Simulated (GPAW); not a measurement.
# Eigenchannels: alkanedithiol-2 between two Ir chains

The transmission of alkanedithiol-2 between two Ir chains is taken apart here into eigenchannels, independent ways through the junction (PBE in GPAW, DZP basis). They are numbered by size at each energy, so that one number can stand for different waves at different energies. The atoms stand where they were built, without relaxation. Spin–orbit coupling is left out. Both spins are treated alike.

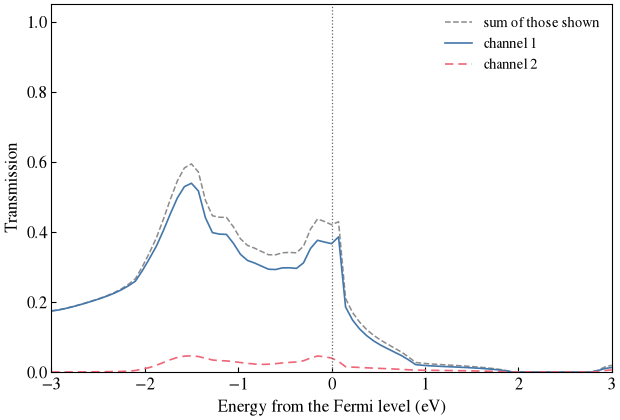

At the Fermi level channel 1, channel 2 and channel 3 pass 0.37, 0.04 and 0.01 of an electron wave for each spin; at low temperature one of them carries about 85 % of the current. The leads are straight, evenly spaced chains, which a free chain of such atoms needn't be.

Unless a measurement is named, the values are calculated.

The run (GPAW, transmission, PBE, LCAO, H2Ir7CS, 22 atoms, k-mesh 1×1×2, basis dzp, transverse mesh 1×1) took 2.7 min on 1 thread of Intel Xeon 6975P-C (Granite Rapids), shared host.
